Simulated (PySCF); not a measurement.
## Electronic structure of CsH in real space

```
atom   x (Å)   y (Å)    z (Å)
  Cs  0.0000  0.0000  -0.0194
   H  0.0000  0.0000   2.5586
```

Core potentials replace the inner electrons of Cs.

These are results of PBE0/def2-SVP, non-relativistic Hamiltonian with scalar-relativistic core potentials where named, at a bond length of 2.578 Å in PySCF 2.14.0, not measurements.

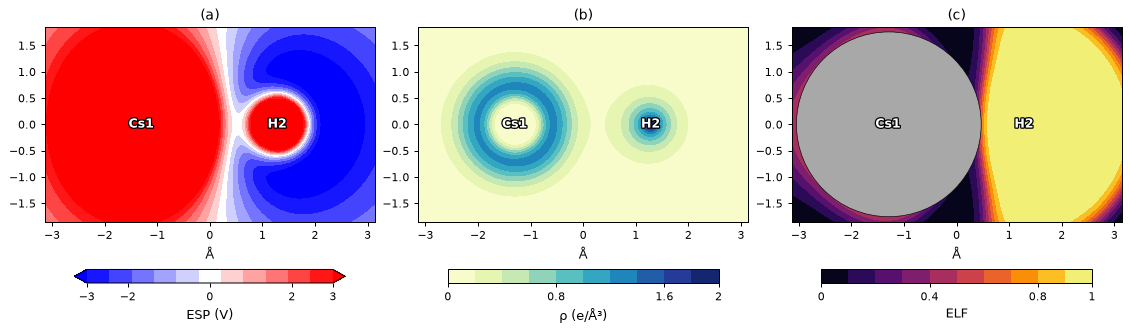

Figure 1. (a) electrostatic potential; (b) electron density; (c) ELF on a plane that holds the molecular axis. Grey discs cover the atomic cores in the ELF map.

### What do the fields say about this system?

The section cuts through Cs and H sites.
Cs–H (2.58 Å): ρ is about 0.28 e/Å³ halfway; the ELF climbs to about 1 towards the hydrogen.
In this plane, outside the dense part of the molecule, the potential is most negative (−3.7 V) near H2.

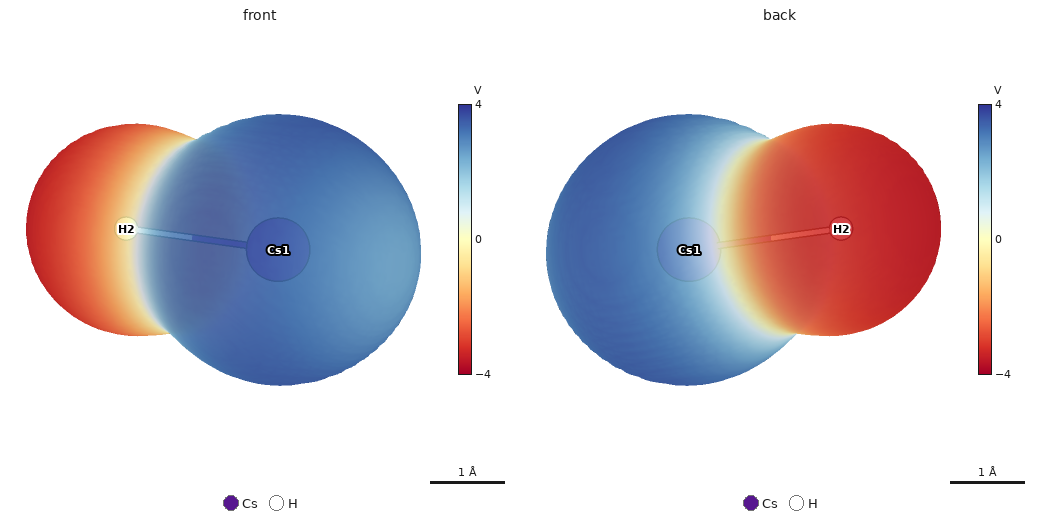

Figure 2. The electrostatic potential painted on the density surface at 0.004 e/bohr³, seen from the front and from behind; the colour scale runs from red (negative) to blue (positive).

### Describe the electrostatic potential map.

The most negative region (about −3.5 V) lies over H2, the most positive (about +3.5 V) over Cs1.
